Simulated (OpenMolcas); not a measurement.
Single-point calculation of HfF4 (charge +1) (part 1 of 3)

HfF4, charge +1, multiplicity 2, computed with HF/def2-SVP, UHF (OpenMolcas 26.06).

The run did not end well. The geometry is that of the parent species in another charge or spin state. The geometry comes from this level: PBE0-D4/def2-TZVP.

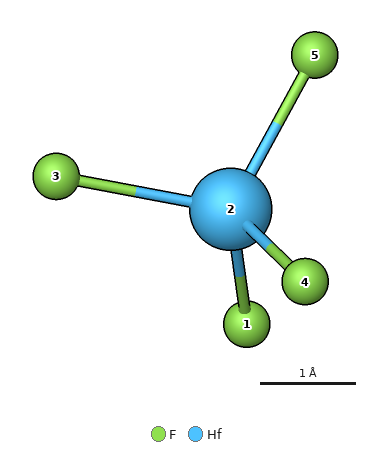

Fig. 1: The input geometry (ball-and-stick view, seen at a tilt; atoms are numbered from 1 in the order of the input). Sticks mark near contacts. Bond lengths as drawn: F–Hf 1.90 Å.

Input file:
```
* F4Hf Hartree-Fock

&GATEWAY
 BasLib = $CurrDir
 Coord = geom.xyz
 Basis = def2-SVP
 Group = NoSym

&SEWARD

&SCF
 UHF
 Charge = 1
 Spin = 2
 Thresholds = 1e-10 1e-07 1e-07 1e-05
 PrOrbitals = 1 1
```

File geom.xyz:
```
5

F     -0.908700    -0.112040     1.661430
Hf     0.000000     0.000000     0.000000
F      1.622880    -0.977200     0.099740
F     -1.093180    -0.727680    -1.368970
F      0.379000     1.816910    -0.392190
```

Run on 1 thread of AMD EPYC (Zen 3), 176 GiB of memory available, shared host.

Launch command:
```bash
export MOLCAS_MEM=1860
pymolcas test.input > test.log
```

Log:
```
--- Start Module: gateway ---

                                              &GATEWAY

                       available to each process: 1.9 GB of memory, 1 thread

 Basis Set     1 Label: F.DEF2-SVP
 Basis set is read from library:.
 basistype.tbl is not found

 Basis Set     2 Label: HF.DEF2-SVP
 Basis set is read from library:.
 basistype.tbl is not found

 Basis Set     3 Label: F.DEF2-SVP
 Basis set is read from library:.
 basistype.tbl is not found

++    Symmetry information:
      ---------------------

                    Character Table for C1

                             E
                    a        1  x, y, xy, Rz, z, xz, Ry, yz, Rx, I
--

++    Basis set information:
      ----------------------

      Basis set label: F.DEF2-SVP.........

      Electronic valence basis set:
      ------------------
      Associated Effective Charge   9.000000 au
      Associated Actual Charge      9.000000 au
      Nuclear Model: Point charge

      Shell  nPrim  nBasis  Cartesian Spherical Contaminant
         s       7       3        X
         p       4       2        X
         d       1       1                 X

      Basis set label: HF.DEF2-SVP....ECP.....

      Electronic valence basis set:
      ------------------
      Associated Effective Charge  12.000000 au
      Associated Actual Charge     72.000000 au
      Nuclear Model: Point charge

      Shell  nPrim  nBasis  Cartesian Spherical Contaminant
         s       7       6        X
         p       6       3        X
         d       5       2                 X
         f       1       1                 X

      Pseudo Potential specification:
      =======================================

      Number of Core Electrons:  60

      Potential  nTerms
           H       1
         s-H       3
         p-H       3
         d-H       3

      Effective Core Potential specification:
      =======================================

      Basis set label: F.DEF2-SVP.........

      Electronic valence basis set:
      ------------------
      Associated Effective Charge   9.000000 au
      Associated Actual Charge      9.000000 au
      Nuclear Model: Point charge

      Shell  nPrim  nBasis  Cartesian Spherical Contaminant
         s       7       3        X
         p       4       2        X
         d       1       1                 X
--

++    Molecular structure info:
      -------------------------

                    ************************************************
                    **** Cartesian Coordinates / bohr, angstrom ****
                    ************************************************

     Center  Label                x              y              z                     x              y              z
        1      F1              -1.717194      -0.211725       3.139648             -0.908700      -0.112040       1.661430
        2      HF2              0.000000       0.000000       0.000000              0.000000       0.000000       0.000000
        3      F3               3.066799      -1.846640       0.188481              1.622880      -0.977200       0.099740
        4      F4              -2.065811      -1.375116      -2.586978             -1.093180      -0.727680      -1.368970
        5      F5               0.716206       3.433462      -0.741132              0.379000       1.816910      -0.392190

                    ***************************************
                    *    InterNuclear Distances / bohr    *
                    ***************************************

               1 F1            2 HF2           3 F3            4 F4            5 F5
    1 F1       0.000000
    2 HF2      3.584825        0.000000
    3 F3       5.853966        3.584810        0.000000
    4 F4       5.853995        3.584826        5.853989        0.000000
    5 F5       5.853997        3.584814        5.853969        5.853989        0.000000

                    *******************************************
                    *    InterNuclear Distances / angstrom    *
                    *******************************************

               1 F1            2 HF2           3 F3            4 F4            5 F5
    1 F1       0.000000
    2 HF2      1.897008        0.000000
    3 F3       3.097785        1.897000        0.000000
    4 F4       3.097801        1.897008        3.097798        0.000000
    5 F5       3.097802        1.897002        3.097787        3.097798        0.000000
--

            Nuclear Potential Energy            203.52857128 au

--- Stop Module: gateway /rc=_RC_ALL_IS_WELL_ ---

--- Start Module: seward ---

                                              &SEWARD

                       available to each process: 1.9 GB of memory, 1 thread

               SEWARD will generate:
                  Multipole Moment integrals up to order  2
                  Kinetic Energy integrals
                  Nuclear Attraction integrals (point charge)
                  One-Electron Hamiltonian integrals modified with ECP contributions
                  Velocity integrals
                  Pseudo Potential integrals
                  Orbital angular momentum around (  0.0000  -0.0000   0.0000 )
                  Velocity quadrupole around (  0.0000  -0.0000   0.0000 )
                  Two-Electron Repulsion integrals

                   Integrals are discarded if absolute value <: 1.00E-14
                   Integral cutoff threshold is set to       <: 1.00E-16

            Nuclear Potential Energy            203.52857128 au

      Basis set specifications :
      Symmetry species         a
      Basis functions           88

--- Stop Module: seward /rc=_RC_ALL_IS_WELL_ ---
--- Module seward spent 5 seconds ---

--- Start Module: scf ---

                                                &SCF

                       available to each process: 1.9 GB of memory, 1 thread

++    Input section:
      --------------

      Header of the integral files:

      Cartesian coordinates in angstrom:
      -----------------------------------------------------
      No.  Label        X            Y            Z
      -----------------------------------------------------
       1   F1        -0.90870000  -0.11204000   1.66143000
       2   HF2        0.00000000   0.00000000   0.00000000
       3   F3         1.62288000  -0.97720000   0.09974000
       4   F4        -1.09318000  -0.72768000  -1.36897000
       5   F5         0.37900000   1.81691000  -0.39219000
      -----------------------------------------------------
      Nuclear repulsion energy =  203.52857128
--

++    Orbital specifications:
      -----------------------

      Symmetry species               1
                                     a
      Frozen orbitals                0
      Start temperature = 0.500
      End temperature   = 0.010
      Temperature Factor= 0.460
      Deleted orbitals               0
      Total number of orbitals      88
      Number of basis functions     88
--

      Molecular charge                           1.000

++    Optimization specifications:
      ----------------------------

      SCF Algorithm: Conventional USCF
      D(i)-D(i-1) density differences are used
      Number of density matrices in core                 5
      Maximum number of NDDO SCF iterations            400
      Maximum number of HF SCF iterations              400
      Threshold for SCF energy change             1.00E-10
      Threshold for density matrix                1.00E-07
      Threshold for Fock matrix                   1.00E-07
      Threshold for linear dependence             1.00E-09
      Threshold at which DIIS is turned on        1.50E-01
      Maximum depth in the DIIS procedure                5
      Maximum depth in the BFGS Hessian update          30
      Threshold at which QNR/C2DIIS is turned on  7.50E-02
      Threshold for Norm(delta) (QNR/C2DIIS)      1.00E-05
      All orbitals punched on: UHFORB
--

      Input vectors read from INPORB
      Orbital file label: *Guess orbitals

++ Convergence information
                               UHF SCF        iterations: Energy and convergence statistics

Iter     Tot. SCF        One-elec.       Two-elec.     Energy      Max Dij or  Max Fij      DNorm      TNorm      AccCon     Time
         Energy          Energy          Energy        Change      Delta Norm                                                in Sec.
   1  -426.576398248 -1007.526594957   377.421625431   0.00E+00    4.70E-01*   2.27E+02*    1.57E+01   1.56E+02   None         0.
   2  -441.093378087 -1024.931210184   380.309260820  -1.45E+01*   4.17E-01*   9.06E-01*    1.44E+01   1.55E+02   EDIIS        0.
   3  -443.203244391 -1026.428938065   379.697122396  -2.11E+00*   2.48E-01*   1.83E-01*    1.04E+01   1.56E+02   EDIIS        0.
   4  -444.215119666 -1033.810760806   386.067069863  -1.01E+00*   3.04E-01*   2.28E-01*    2.14E+00   1.57E+02   EDIIS        0.
   5  -444.355132213 -1025.353003272   377.469299781  -1.40E-01*   8.67E-02*   8.34E-02*    1.92E+00   1.56E+02   EDIIS        0.
   6  -444.504191251 -1030.462405393   382.429642864  -1.49E-01*   6.54E-02*   5.59E-02*    4.35E-01   1.56E+02   EDIIS        0.
   7  -444.513197110 -1028.544497156   380.502728769  -9.01E-03*   3.19E-02*   3.49E-02*    3.60E-01   1.56E+02   EDIIS        0.
   8  -444.534250226 -1029.873712357   381.810890854  -2.11E-02*   3.72E-02*   2.70E-02*    4.68E-01   1.56E+02   EDIIS        0.
   9  -444.542341304 -1028.914852683   380.843940102  -8.09E-03*   5.06E-02*   2.35E-02*    3.13E-01   1.56E+02   EDIIS        0.
  10  -444.632716145 -1029.578992234   381.417704811  -9.04E-02*   9.99E-02*   5.98E-02*    8.20E-01   1.56E+02   EDIIS        0.
  11  -444.640688667 -1029.138506893   380.969246949  -7.97E-03*   1.21E-01*   1.51E-02*    1.94E-01   1.56E+02   EDIIS        0.

       Fermi aufbau procedure completed!
      nOcc(alpha)=   24
      nOcc(beta) =   23

  12  -444.645698218 -1029.454264787   381.279995292  -5.01E-03*   1.45E-01*   6.28E-03*    1.65E-01   1.56E+02   c2DIIS       0.
  13  -444.647890604 -1029.387669117   381.211207235  -2.19E-03*   1.72E-01*   9.21E-03*    1.64E-01   1.56E+02   c2DIIS       0.
  14  -444.650995859 -1029.333290538   381.153723401  -3.11E-03*   1.85E-01*   6.49E-03*    1.79E-01   1.56E+02   c2DIIS       0.
  15  -444.653338345 -1029.332964677   381.151055055  -2.34E-03*   1.95E-01*   5.84E-03*    1.91E-01   1.56E+02   c2DIIS       0.
  16  -444.655528725 -1029.334259359   381.150159356  -2.19E-03*   1.95E-01*   3.51E-02*    2.01E-01   1.56E+02   c2DIIS       0.
  17  -444.667456984 -1029.415971874   381.219943612  -1.19E-02*   2.36E-01*   4.13E-02*    3.68E-01   1.56E+02   c2DIIS       0.
  18  -444.652604772 -1029.352662096   381.171486047   1.49E-02*   2.39E-01*   3.55E-03*    2.31E-01   1.56E+02   c2DIIS       0.
  19  -444.654032827 -1029.367856615   381.185252511  -1.43E-03*   2.28E-01*   9.48E-03*    2.37E-01   1.56E+02   c2DIIS       0.
  20  -444.655314833 -1029.367424410   381.183538299  -1.28E-03*   2.52E-01*   2.87E-02*    2.45E-01   1.56E+02   c2DIIS       0.
  21  -444.661665099 -1029.370132360   381.179895983  -6.35E-03*   2.31E-01*   7.10E-02*    3.11E-01   1.56E+02   c2DIIS       0.
  22  -444.648763876 -1029.370065392   381.192730239   1.29E-02*   1.57E-01*   4.05E-02*    3.77E-01   1.56E+02   c2DIIS       0.
  23  -444.661429124 -1029.306191671   381.116191270  -1.27E-02*   2.11E-01*   1.12E-01*    2.20E-01   1.56E+02   c2DIIS       0.
  24  -444.647736767 -1029.357666000   381.181357955   1.37E-02*   1.58E-01*   7.15E-02*    6.54E-01   1.56E+02   c2DIIS       0.
  25  -444.661302346 -1029.319082835   381.129209211  -1.36E-02*   1.87E-01*   1.05E-02*    2.27E-01   1.56E+02   c2DIIS       0.
  26  -444.665168518 -1029.342150223   381.148410428  -3.87E-03*   1.40E-01*   7.26E-02*    2.45E-01   1.56E+02   c2DIIS       0.
  27  -444.645921658 -1029.344776549   381.170283613   1.92E-02*   1.36E-01*   9.20E-02*    3.38E-01   1.56E+02   c2DIIS       0.
  28  -444.665197379 -1029.351447006   381.157678349  -1.93E-02*   7.07E-02*   7.66E-02*    2.02E-01   1.56E+02   c2DIIS       0.
  29  -444.644604231 -1029.358762128   381.185586619   2.06E-02*   1.36E-01*   9.14E-03*    1.72E-01   1.56E+02   QNRc2DIIS    0.
  30  -444.647585541 -1029.312673382   381.136516562  -2.98E-03*   6.06E-01*   1.67E-02*    1.43E-01   1.56E+02   QNRc2DIIS    0.
  31  -444.664137239 -1029.287375350   381.094666833  -1.66E-02*   5.82E-01*   3.02E-02*    5.66E-01   1.56E+02   QNRc2DIIS    1.
  32  -444.613015174 -1029.157724250   381.016137798   5.11E-02*   1.32E+00*   5.05E-02*    6.20E-01   1.56E+02   QNRc2DIIS    0.
  33  -444.644667275 -1029.359693592   381.186455039  -3.17E-02*   1.43E-01*   1.13E-02*    1.25E+00   1.56E+02   QNRc2DIIS    0.
  34  -444.646970488 -1029.322704196   381.147162430  -2.30E-03*   1.31E-01*   1.56E-02*    1.36E-01   1.56E+02   QNRc2DIIS    0.
  35  -444.649194468 -1029.358241631   381.180475885  -2.22E-03*   5.23E-02*   1.33E-02*    1.15E-01   1.56E+02   QNRc2DIIS    0.
  36  -444.650358803 -1029.346246540   381.167316460  -1.16E-03*   1.20E-01*   1.47E-02*    5.02E-02   1.56E+02   QNRc2DIIS    0.
  37  -444.652821387 -1029.350748071   381.169355406  -2.46E-03*   1.19E-01*   1.46E-02*    1.10E-01   1.56E+02   QNRc2DIIS    0.
  38  -444.655241619 -1029.357115932   381.173303035  -2.42E-03*   5.58E-02*   1.32E-02*    1.09E-01   1.56E+02   QNRc2DIIS    0.
  39  -444.656372685 -1029.358068820   381.173124858  -1.13E-03*   1.17E-01*   1.25E-02*    5.12E-02   1.56E+02   QNRc2DIIS    0.
  40  -444.658713998 -1029.364135237   381.176849961  -2.34E-03*   1.27E-01*   9.88E-03*    1.07E-01   1.56E+02   QNRc2DIIS    0.
  41  -444.661469155 -1029.367989952   381.177949520  -2.76E-03*   1.61E-01*   1.45E-02*    1.15E-01   1.56E+02   QNRc2DIIS    0.
  42  -444.665937991 -1029.376123071   381.181613802  -4.47E-03*   2.21E-01*   2.19E-02*    1.46E-01   1.56E+02   QNRc2DIIS    0.
  43  -444.674610087 -1029.386730765   381.183549400  -8.67E-03*   2.86E-01*   3.14E-02*    2.02E-01   1.56E+02   QNRc2DIIS    0.
  44  -444.689413082 -1029.407347025   381.189362665  -1.48E-02*   3.02E-01*   3.83E-02*    2.65E-01   1.56E+02   QNRc2DIIS    0.
  45  -444.706156663 -1029.434986303   381.200258362  -1.67E-02*   9.38E-02*   3.54E-02*    2.85E-01   1.56E+02   QNRc2DIIS    0.
  46  -444.711039732 -1029.448347879   381.208736869  -4.88E-03*   3.82E-01*   3.31E-02*    9.31E-02   1.56E+02   QNRc2DIIS    0.
  47  -444.721255080 -1029.538032857   381.288206500  -1.02E-02*   7.97E-01*   2.13E-02*    3.99E-01   1.56E+02   QNRc2DIIS    0.
  48  -444.677110684 -1029.203565256   380.997883294   4.41E-02*   3.35E-01*   5.72E-02*    8.72E-01   1.56E+02   QNRc2DIIS    0.
  49  -444.663598516 -1029.241557652   381.049387858   1.35E-02*   7.99E-01*   6.39E-02*    3.02E-01   1.56E+02   QNRc2DIIS    0.
  50  -444.721685567 -1029.498044401   381.247787556  -5.81E-02*   1.99E-01*   1.28E-02*    8.35E-01   1.56E+02   QNRc2DIIS    0.
  51  -444.723576570 -1029.513045043   381.260897195  -1.89E-03*   2.99E-02*   5.34E-03*    2.03E-01   1.56E+02   QNRc2DIIS    0.
  52  -444.723723947 -1029.489695291   381.237400066  -1.47E-04*   2.76E-02*   2.82E-03*    3.71E-02   1.56E+02   QNRc2DIIS    0.
  53  -444.723806208 -1029.483743586   381.231366101  -8.23E-05*   1.36E-02*   1.36E-03*    2.62E-02   1.56E+02   QNRc2DIIS    0.
  54  -444.723828282 -1029.530300816   381.277901256  -2.21E-05*   7.48E-03*   7.47E-04*    1.41E-02   1.56E+02   QNRc2DIIS    0.
  55  -444.723837877 -1029.508477528   381.256068373  -9.59E-06*   3.41E-03*   6.17E-04*    8.13E-03   1.56E+02   QNRc2DIIS    0.
  56  -444.723840223 -1029.506191997   381.253780496  -2.35E-06*   7.51E-03*   5.42E-04*    3.46E-03   1.56E+02   QNRc2DIIS    0.
  57  -444.723843640 -1029.506762930   381.254348013  -3.42E-06*   9.22E-03*   4.19E-04*    7.28E-03   1.56E+02   QNRc2DIIS    0.
  58  -444.723846455 -1029.506523305   381.254105572  -2.82E-06*   1.00E-02*   2.96E-04*    8.74E-03   1.56E+02   QNRc2DIIS    0.
  59  -444.723848571 -1029.506874343   381.254454494  -2.12E-06*   8.43E-03*   3.82E-04*    9.43E-03   1.56E+02   QNRc2DIIS    0.
  60  -444.723849541 -1029.507022907   381.254602088  -9.70E-07*   6.10E-03*   4.43E-04*    7.89E-03   1.56E+02   QNRc2DIIS    0.
  61  -444.723851512 -1029.507401150   381.254978360  -1.97E-06*   2.22E-02*   4.08E-04*    5.69E-03   1.56E+02   QNRc2DIIS    0.
  62  -444.723859472 -1029.508928558   381.256497808  -7.96E-06*   2.11E-03*   8.07E-05*    2.11E-02   1.56E+02   QNRc2DIIS    0.
  63  -444.723859856 -1029.508480216   381.256049082  -3.84E-07*   1.39E-03*   5.78E-05*    2.19E-03   1.56E+02   QNRc2DIIS    0.
  64  -444.723860041 -1029.508583909   381.256152590  -1.85E-07*   3.04E-04*   1.74E-05*    1.63E-03   1.56E+02   QNRc2DIIS    0.
  65  -444.723860054 -1029.508350380   381.255919048  -1.25E-08*   1.96E-04*   8.73E-06*    3.49E-04   1.56E+02   QNRc2DIIS    0.
  66  -444.723860057 -1029.508531016   381.256099681  -3.73E-09*   5.00E-05*   2.81E-06*    2.42E-04   1.56E+02   QNRc2DIIS    0.
  67  -444.723860058 -1029.508486664   381.256055328  -2.91E-10*   1.56E-05*   1.56E-06*    5.50E-05   1.56E+02   QNRc2DIIS    0.
  68  -444.723860058 -1029.508481091   381.256049755  -5.58E-11    8.78E-06    4.68E-07*    2.05E-05   1.56E+02   QNRc2DIIS    0.
  69  -444.723860058 -1029.508477992   381.256046657  -9.66E-12    2.62E-06    1.67E-07*    1.12E-05   1.56E+02   QNRc2DIIS    0.
  70  -444.723860058 -1029.508478564   381.256047229  -7.96E-13    1.19E-06    1.34E-07*    3.23E-06   1.56E+02   QNRc2DIIS    0.
  71  -444.723860058 -1029.508478610   381.256047274  -6.82E-13    3.15E-07    1.23E-07*    1.32E-06   1.56E+02   QNRc2DIIS    0.
  72  -444.723860058 -1029.508478602   381.256047266   3.41E-13*   2.34E-07    1.21E-07*    2.97E-07   1.56E+02   QNRc2DIIS    0.
  73  -444.723860058 -1029.508478562   381.256047226  -5.68E-13    2.33E-07    1.22E-07*    2.18E-07   1.56E+02   QNRc2DIIS    0.
  74  -444.723860058 -1029.508478578   381.256047243   5.68E-13*   2.81E-07    1.20E-07*    2.24E-07   1.56E+02   QNRc2DIIS    0.
  75  -444.723860058 -1029.508478565   381.256047229  -2.27E-13    3.33E-07    1.23E-07*    3.45E-07   1.56E+02   QNRc2DIIS    0.
  76  -444.723860058 -1029.508478574   381.256047238  -5.68E-13    1.87E-07    1.21E-07*    3.20E-07   1.56E+02   QNRc2DIIS    0.
  77  -444.723860058 -1029.508478571   381.256047236   1.14E-13*   1.62E-07    1.21E-07*    1.72E-07   1.56E+02   QNRc2DIIS    0.
  78  -444.723860058 -1029.508478568   381.256047232   6.82E-13*   1.51E-07    1.21E-07*    1.49E-07   1.56E+02   QNRc2DIIS    0.
  79  -444.723860058 -1029.508478572   381.256047236   4.55E-13*   1.37E-07    1.21E-07*    1.39E-07   1.56E+02   QNRc2DIIS    0.
  80  -444.723860058 -1029.508478576   381.256047240   4.55E-13*   1.91E-07    1.21E-07*    1.27E-07   1.56E+02   QNRc2DIIS    0.
  81  -444.723860058 -1029.508478581   381.256047246  -6.82E-13    1.64E-07    1.21E-07*    1.76E-07   1.56E+02   QNRc2DIIS    0.
  82  -444.723860058 -1029.508478568   381.256047233   5.68E-13*   1.59E-07    1.21E-07*    1.52E-07   1.56E+02   QNRc2DIIS    0.
  83  -444.723860058 -1029.508478572   381.256047236  -4.55E-13    1.59E-07    1.21E-07*    1.46E-07   1.56E+02   QNRc2DIIS    0.
```

Timing: the OpenMolcas run behind this (5 atoms in its input) was stopped at its time limit after 2.2 min of wall time on one thread of AMD EPYC 7R43 (Zen 3). The machine was shared, so the time is rough.
